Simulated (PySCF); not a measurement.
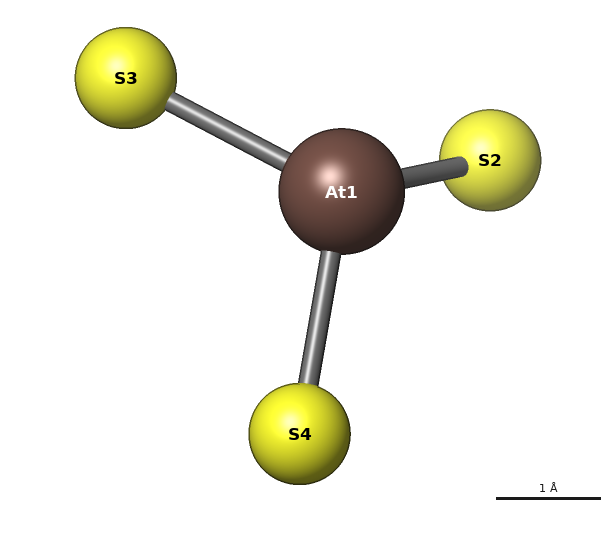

Atoms carry their numbers in the input. State: charge −1, singlet. Computed geometry: PBE0/def2-TZVPD with core potentials optimisation.

Give the bond lengths.

```json
{"bond": "At1–S2", "length (Å)": "2.387"}
{"bond": "At1–S3", "length (Å)": "2.387"}
{"bond": "At1–S4", "length (Å)": "2.387"}
```

Cost: the calculation behind this (4 atoms in its input) took 81 s of wall time on 8 threads (processor not recorded).
